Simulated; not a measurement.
# NaPd3: properties of a relaxed candidate, part 2 of 3

This session takes a relaxed cell of NaPd3 and sets out to get its elastic tensor and repeat the electronic structure at other levels of theory.

DFT PBE, scalar-relativistic, plane waves, PAW.

## 3. Level of theory: r2SCAN

Contents of input.yaml:

```yaml
crystal:
  lattice:
    - [5.6951818974, -2.89e-08, 0.0]
    - [-2.8475909237, 4.9321722167, 0.0]
    - [0.0, 0.0, 4.662823]
  atoms:
    - { symbol: Na, position: [0.6666666667, 0.3333333333, 0.25] }
    - { symbol: Na, position: [0.3333333333, 0.6666666667, 0.75] }
    - { symbol: Pd, position: [0.325986, 0.162993, 0.75] }
    - { symbol: Pd, position: [0.837007, 0.162993, 0.75] }
    - { symbol: Pd, position: [0.837007, 0.674014, 0.75] }
    - { symbol: Pd, position: [0.674014, 0.837007, 0.25] }
    - { symbol: Pd, position: [0.162993, 0.837007, 0.25] }
    - { symbol: Pd, position: [0.162993, 0.325986, 0.25] }
basis:
  ecutwfc: 500
kpoints:
  mp_grid: { grid: [12, 12, 8] }
  band_path:
    path:
      - [[0.0, 0.0, 0.0], [0.5, 0.0, 0.0], [0.33333333, 0.33333333, 0.0], [0.0, 0.0, 0.0], [0.0, 0.0, 0.5], [0.5, 0.0, 0.5], [0.33333333, 0.33333333, 0.5], [0.0, 0.0, 0.5]]
      - [[0.5, 0.0, 0.5], [0.5, 0.0, 0.0]]
      - [[0.33333333, 0.33333333, 0.5], [0.33333333, 0.33333333, 0.0]]
    npoints: 14
hamiltonian:
  xc: r2scan
scf:
  occupations: { method: gaussian, width: 0.1 }
  n_extra_bands: 20
output:
  forces: true
  stress: true
  eigenvalues: true
  populations: true
  dos: { projected: true, de: 0.02, nscf_kmesh: { grid: [15, 15, 10] } }
  bader: true
```

Launch:

```sh
$ dft run input.yaml --threads 4 --pin off --max-ram 8192MiB --backend cpu --events-out ev --progress --plain --runs-dir out
```

Standard output:

```text
Warning: RAYON_NUM_THREADS=4 ignored (pool sized by the plan → 4); use --threads N
scf.n_extra_bands = 20 over 63 filled bands (N_el = 126.0): the run solves 83 bands
Engine: dft, x86_64-unknown-linux-gnu
Pseudopotentials: kind: paw
Pseudopotential: Na, paw, valence charge 9, recommended cutoff 500 eV (meta_gga), Na.paw
Pseudopotential: Pd, paw, valence charge 18, recommended cutoff 500 eV (meta_gga), Pd.paw
Functional definition: r2SCAN
  parameter k0 = 0.174
  parameter k1 = 0.065
  parameter a1 = 4.9479
  exchange = r2scan_x(k0 = k0, k1 = k1, a1 = a1)
  correlation = r2scan_c
Crystal: 8 atoms, lattice volume = 130.977 Å³
Basis set: ecut = 500 eV, 3359 PW (Γ), exchange–correlation on 180×180×144 points (64 copies of the dense FFT grid, shifted against one another)
Bands: 83, of which v1, the nominal top of the filled ones, is band 63 counted from 1 (62 counted from 0)
Symmetry: 24 space group operations
Space group: P63/mmc (ITA 194), of the structure as read, at distance tolerance 5.1e-5 Å
k-points: 95 of 1152
Non-local potential: Na, projectors of the file, l = 0: 3, l = 1: 2, l = 2: 1
Non-local potential: Pd, projectors of the file, l = 0: 2, l = 1: 2, l = 2: 2, l = 3: 1
PAW form: soft (Blöchl's): semilocal exchange-correlation on the pseudo side does not see the compensation charge
PAW frozen core: Na, regenerated for the run's functional (the file was generated under x = pbe(κ = 0.804, μ = 0.2195149727645171), c = pbe(β = 0.06672455060314922))
PAW frozen core: Pd, regenerated for the run's functional (the file was generated under x = pbe(κ = 0.804, μ = 0.2195149727645171), c = pbe(β = 0.06672455060314922))
PAW one-centre angular grid: Na, 302 points (default); XC on 339 of its mesh's 2595 points in the sphere
PAW one-centre angular grid: Pd, 590 points (default); XC on 160 Gauss nodes
Initial density: superposition of atomic densities (neutral atoms: chi_scale 0, normalization atom), corrected by the library's trained network
Initial wavefunctions: pseudopotential atomic-orbital guess
Functional: x = r2scan, c = r2scan; τ floored in thin density (d = 2e-4 eV/Å³)
SCF iter   1: F=—  HF=-44891.543213 eV  |F-HF|=—  |Δ(HF+E_count)|=         —  Δρ=1.93e-2  dr2=4.44e-1  dr2_τ=6.05e-2  ethr=1.77e-3  ⟨swp⟩=5.1  Hψ=28608  notcnv=0  defer=687
preconditioner: auto → Kerker (q_TF=auto, 2.711 Å⁻¹)  [metal: Δε(μ)=0.008 eV  Ē_g=14.177 eV  σ=0.100 eV  W_gap=0.04  n_scr=46 (ndim 8)  ℏωp=27.9 eV  f_vac=0.000  D(μ)=10.70/eV (n_scr^D=136)]
SCF iter   2: F=—  HF=-44891.571111 eV  |F-HF|=—  |Δ(HF+E_count)|=   2.79e-2  Δρ=7.82e-3  dr2=3.22e-2  dr2_τ=9.28e-3  ethr=3.53e-4  ⟨swp⟩=2.3  Hψ=11984  notcnv=0  defer=1235
SCF iter   3: F=—  HF=-44891.575802 eV  |F-HF|=—  |Δ(HF+E_count)|=   4.69e-3  Δρ=3.81e-3  dr2=1.73e-2  dr2_τ=7.16e-4  ethr=2.56e-5  ⟨swp⟩=2.4  Hψ=12403  notcnv=0  defer=1235
SCF iter   4: F=—  HF=-44891.573771 eV  |F-HF|=—  |Δ(HF+E_count)|=   2.03e-3  Δρ=8.07e-4  dr2=1.37e-3  dr2_τ=4.44e-5  ethr=1.37e-5  ⟨swp⟩=2.3  Hψ=9398  notcnv=0  defer=1235
SCF iter   5: F=—  HF=-44891.573866 eV  |F-HF|=—  |Δ(HF+E_count)|=   9.47e-5  Δρ=3.62e-4  dr2=1.96e-4  dr2_τ=7.99e-6  ethr=1.09e-6  ⟨swp⟩=2.0  Hψ=9420  notcnv=0  defer=1235
SCF iter   6: F=—  HF=-44891.573868 eV  |F-HF|=—  |Δ(HF+E_count)|=   1.82e-6  Δρ=1.23e-4  dr2=2.11e-5  dr2_τ=5.09e-7  ethr=1.56e-7  ⟨swp⟩=2.0  Hψ=9575  notcnv=0  defer=1235
SCF iter   7: F=—  HF=-44891.574011 eV  |F-HF|=—  |Δ(HF+E_count)|=   1.43e-4  Δρ=3.06e-5  dr2=6.84e-7  dr2_τ=8.04e-8  ethr=1.68e-8  ⟨swp⟩=2.0  Hψ=12083  notcnv=0  defer=1235
SCF iter   8: F=-44891.574013 eV  HF=-44891.574012 eV  |F-HF|=4.51e-8  |Δ(HF+E_count)|=   1.45e-6  Δρ=7.86e-6  dr2=7.31e-8  dr2_τ=4.63e-9  ethr=7.94e-11  ⟨swp⟩=10.8  Hψ=40339  notcnv=0
SCF 1 converged in 8 iterations: F = -44891.574013 eV  dr2 = 7.31e-8
NSCF: frozen V_eff on 129 k-points
NSCF: frozen V_eff on 162 k-points
SCF converged after 8 iterations
Free energy (F): -44891.574013 eV
Harris-Foulkes:  -44891.574012 eV  (|F-HF|=4.51e-8)
Internal energy: -44891.520658 eV  (E = F + TS)
E sigma→0 (E₀):  -44891.547335 eV
Entropy (-TS):   -0.053355 eV (-6.669 meV/atom)
Fermi energy:    13.998064 eV
--- Per-component energies (eV) ---
  E_band       = -1729.010831
  E_kinetic    = 3339.909227
  E_local      = -14750.459184  (includes V_loc(G=0)·N_el)
  E_nonlocal   = 1542.726666
  E_hartree    = 5863.650828
  E_xc         = -1032.588927
  E_vxc        = -1502.020513  (∫ρ·V_xc dr)
  E_paw        = -23172.254730  (= ΣΔE_a)
  E_vpaw       = -2199.345172  (= ΣTr[D̂ρ^β])
  E_aug_tail   = 0.000645  (compensation charges beyond the density's cutoff)
  E_vtau       = 112.852702  (kinetic-family band-sum trace: ∫τ·v_τ [+ j·A + Jᵃ·Aᵃ] dr)
  E_ewald      = -16679.740130
  E_core_change = -2.765054  (= ΣΔE_core)
  E_smearing   = -0.053355  (= −TS)
  E_closure    = 0.000000  (closes the sum)
  Σ components = -44891.574013   (vs F -44891.574013, Δ=0.00e0)
--- Forces (eV/Å), atoms counted from 1 ---
  atom   1  Na     0.00000000    -0.00000000     0.00000000
  atom   2  Na    -0.00000000     0.00000000    -0.00000000
  atom   3  Pd    -0.04505075    -0.02601006    -0.00000000
  atom   4  Pd     0.04505075    -0.02601006     0.00000000
  atom   5  Pd     0.00000000     0.05202012    -0.00000000
  atom   6  Pd     0.04505075     0.02601006     0.00000000
  atom   7  Pd    -0.04505075     0.02601006    -0.00000000
  atom   8  Pd    -0.00000000    -0.05202012     0.00000000
  max |Σ_I F_I| component: 1.39e-17 eV/Å
--- Stress (GPa, compression-positive) ---
       -3.568757       0.000000      -0.000000
        0.000000      -3.568757      -0.000000
       -0.000000      -0.000000      -3.509673
  P = ⅓ Tr σ = -3.5491 GPa (-35.491 kbar)
--- Band table (eV; the first three rows and the last of 95) ---
  k-point 0: bands = ["-71.9584", "-71.9324", "-71.9324", "-71.9318", "-71.9193", "-71.9193", "-39.1569", "-39.1563", "-37.0155", "-36.9693", "-36.9656", "-36.9017", "-36.9017", "-36.8975", "-36.8975", "-36.8873", "-36.8873", "-36.8211", "-36.7801", "-36.7801", "-36.7752", "-36.7752", "-36.7620", "-36.7620", "-36.7489", "-36.7465", "-9.6189", "-9.6189", "-9.6182", "-9.6104", "-9.6104", "-9.6094", "8.2641", "9.9232", "9.9798", "10.0383", "10.2409", "10.2409", "10.4209", "10.4831", "10.4831", "10.8658", "10.8658", "11.5117", "11.7144", "11.7144", "11.9365", "12.0778", "12.0976", "12.0976", "12.5512", "12.5512", "12.8098", "12.8098", "13.1578", "13.1578", "13.1581", "13.1581", "13.1687", "13.1687", "14.0374", "14.1365", "14.2227", "15.8857", "15.9399", "16.8194", "16.8194", "17.3224", "18.1397", "18.1397", "21.2880", "23.1147", "23.1147", "23.7145", "23.7145", "25.1509", "25.3028", "25.4643", "25.4643", "26.3399", "26.3399", "27.6676", "28.0346"]
  k-point 1: bands = ["-71.9573", "-71.9328", "-71.9319", "-71.9319", "-71.9198", "-71.9198", "-39.1569", "-39.1564", "-37.0148", "-36.9817", "-36.9466", "-36.9196", "-36.9196", "-36.9024", "-36.9024", "-36.8649", "-36.8649", "-36.8184", "-36.7829", "-36.7829", "-36.7750", "-36.7750", "-36.7590", "-36.7590", "-36.7538", "-36.7517", "-9.6185", "-9.6185", "-9.6181", "-9.6106", "-9.6106", "-9.6101", "8.3872", "9.8268", "10.0036", "10.0379", "10.2832", "10.2832", "10.3626", "10.3626", "10.6042", "10.9840", "10.9840", "11.4865", "11.4865", "11.5125", "11.5907", "12.2182", "12.2182", "12.4117", "12.6724", "12.6724", "12.7732", "12.7732", "12.8903", "12.8903", "13.1662", "13.1662", "13.5741", "13.5741", "13.9690", "14.0818", "14.2165", "15.1654", "15.9669", "16.7845", "16.7845", "17.6130", "18.1118", "18.1118", "21.8106", "22.4772", "22.4772", "22.8607", "22.8607", "24.8469", "25.0776", "26.4252", "26.4252", "27.2297", "27.2297", "27.9355", "28.2422"]
  k-point 2: bands = ["-71.9545", "-71.9357", "-71.9305", "-71.9305", "-71.9212", "-71.9212", "-39.1569", "-39.1565", "-37.0129", "-36.9916", "-36.9354", "-36.9354", "-36.9180", "-36.9147", "-36.9147", "-36.8363", "-36.8363", "-36.8106", "-36.7871", "-36.7871", "-36.7746", "-36.7741", "-36.7741", "-36.7595", "-36.7559", "-36.7559", "-9.6180", "-9.6174", "-9.6174", "-9.6119", "-9.6113", "-9.6113", "8.7304", "9.7141", "10.0358", "10.0743", "10.2403", "10.2403", "10.3990", "10.3990", "10.9420", "11.0572", "11.0595", "11.0595", "11.0835", "11.0835", "11.8217", "12.5846", "12.5846", "12.6024", "12.6487", "12.6487", "12.7060", "12.7060", "12.9255", "12.9255", "13.1795", "13.1795", "13.6336", "13.8999", "13.9912", "13.9912", "14.0861", "14.1989", "16.2250", "16.7349", "16.7349", "17.7171", "18.0026", "18.0026", "21.4910", "21.4910", "21.6969", "21.6969", "22.8977", "24.2679", "24.9541", "27.8636", "27.8636", "28.6951", "28.9166", "28.9166", "28.9182"]
  k-point 94: bands = ["-71.9383", "-71.9383", "-71.9327", "-71.9327", "-71.9258", "-71.9258", "-39.1575", "-39.1575", "-36.9440", "-36.9440", "-36.9279", "-36.9279", "-36.9222", "-36.9222", "-36.8482", "-36.8482", "-36.8322", "-36.8322", "-36.8077", "-36.8077", "-36.8033", "-36.8033", "-36.7836", "-36.7836", "-36.7687", "-36.7687", "-9.6228", "-9.6228", "-9.6175", "-9.6175", "-9.6108", "-9.6108", "10.3559", "10.3559", "10.3972", "10.3972", "10.7945", "10.7945", "11.0372", "11.0372", "11.2055", "11.2055", "11.2609", "11.2609", "11.4908", "11.4908", "11.5964", "11.5964", "11.6811", "11.6811", "12.2081", "12.2081", "12.2239", "12.2239", "12.7548", "12.7548", "12.7612", "12.7612", "13.2555", "13.2555", "13.8349", "13.8349", "14.1744", "14.1744", "14.6943", "14.6943", "15.0841", "15.0841", "20.4263", "20.4263", "21.6760", "21.6760", "23.3273", "23.3273", "27.0898", "27.0898", "27.2366", "27.2366", "27.7614", "27.7614", "28.2614", "28.2614", "28.7211"]
--- Löwdin populations: 8 sites ---
  site symbol       q [e]
     0     Na      9.4093
     1     Na      9.4093
     2     Pd     17.5470
     3     Pd     17.5470
     4     Pd     17.5470
     5     Pd     17.5470
     6     Pd     17.5470
     7     Pd     17.5470
  spilling = 0.015074 (of n_electrons = 126.000000)
--- Bader charges: 8 sites ---
  site symbol  charge [e]  shift [e]
     0     Na      0.7789     0.0000
     1     Na      0.7789     0.0000
     2     Pd     -0.2596     0.0000
     3     Pd     -0.2596     0.0000
     4     Pd     -0.2596     0.0000
     5     Pd     -0.2596     0.0000
     6     Pd     -0.2596     0.0000
     7     Pd     -0.2596     0.0000
  estimated error of the sums over rays = 1.5e-4 e
```

It took 80 s on 4 threads of Intel Xeon Platinum 8259CL at 2.50GHz (Skylake/Cascade Lake), shared host; peak memory 1.9 GiB.

Site by site:

| atom | Löwdin electrons | Bader charge (e) | Bader volume (Å³) |
| --- | --- | --- | --- |
| Na1 | 9.41 | +0.78 | 7.3 |
| Na2 | 9.41 | +0.78 | 7.3 |
| Pd3 | 17.55 | -0.26 | 19.4 |
| Pd4 | 17.55 | -0.26 | 19.4 |
| Pd5 | 17.55 | -0.26 | 19.4 |
| Pd6 | 17.55 | -0.26 | 19.4 |
| Pd7 | 17.55 | -0.26 | 19.4 |
| Pd8 | 17.55 | -0.26 | 19.4 |

The Löwdin counts miss 1.90 of the 126 electrons, which the atomic orbitals do not span, so they are no charges.

From bands.tsv, the levels nearest the Fermi level at the path's corners, in eV from the Fermi level:

| point | band 60 | band 61 | band 62 | band 63 | band 64 | band 65 | band 66 | band 67 |
| --- | --- | --- | --- | --- | --- | --- | --- | --- |
| Γ | -0.83 | 0.04 | 0.14 | 0.23 | 1.89 | 1.94 | 2.82 | 2.82 |
| M | -1.03 | -0.97 | -0.85 | -0.01 | 0.00 | 0.83 | 2.52 | 4.32 |
| K | -0.80 | -0.72 | -0.72 | -0.59 | -0.59 | -0.03 | 4.73 | 5.17 |
| Γ | -0.83 | 0.04 | 0.14 | 0.23 | 1.89 | 1.94 | 2.82 | 2.82 |
| A | -0.21 | -0.21 | -0.21 | 0.14 | 0.14 | 3.12 | 3.12 | 3.29 |
| L | -0.77 | -0.31 | -0.31 | -0.03 | -0.03 | 0.50 | 0.50 | 3.41 |
| H | -0.74 | -0.16 | -0.16 | 0.18 | 0.18 | 0.70 | 0.70 | 1.09 |
| A | -0.21 | -0.21 | -0.21 | 0.14 | 0.14 | 3.12 | 3.12 | 3.29 |
| L | -0.77 | -0.31 | -0.31 | -0.03 | -0.03 | 0.50 | 0.50 | 3.41 |
| M | -1.03 | -0.97 | -0.85 | -0.01 | 0.00 | 0.83 | 2.52 | 4.32 |
| H | -0.74 | -0.16 | -0.16 | 0.18 | 0.18 | 0.70 | 0.70 | 1.09 |
| K | -0.80 | -0.72 | -0.72 | -0.59 | -0.59 | -0.03 | 4.73 | 5.17 |

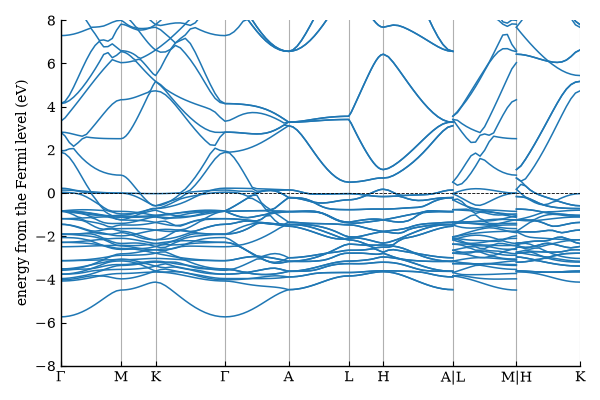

Bands along the path. Deeper bands lie below the window drawn.

Counts of states by energy window (eV from the Fermi level), total and by projection:

```
from  to  total  Na 3s  Pd 4d
  -5  -4   1.99   0.66   1.03
  -4  -3  15.94   0.57  14.83
  -3  -2  14.83   0.46  13.99
  -2  -1  16.96   0.26  16.30
  -1   0  12.01   0.48  11.05
   0   1   3.36   0.39   1.98
   1   2   1.68   0.22   0.20
   2   3   2.04   0.11   0.15
   3   4   2.13   0.04   0.10
   4   5   2.15   0.02   0.07
   5   6   1.64   0.01   0.03
```

Below -5 eV lie 64 or so more states.

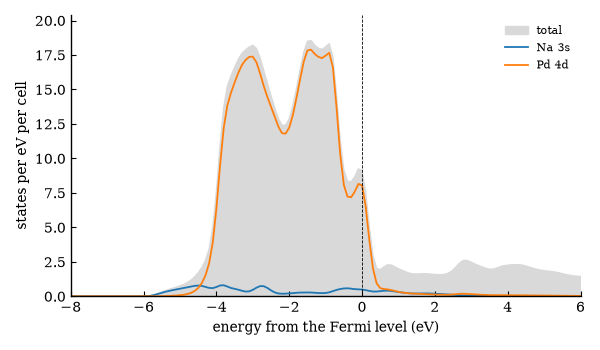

Total and projected density of states, smoothed over about 0.40 eV.

[end of part 2 of 3]
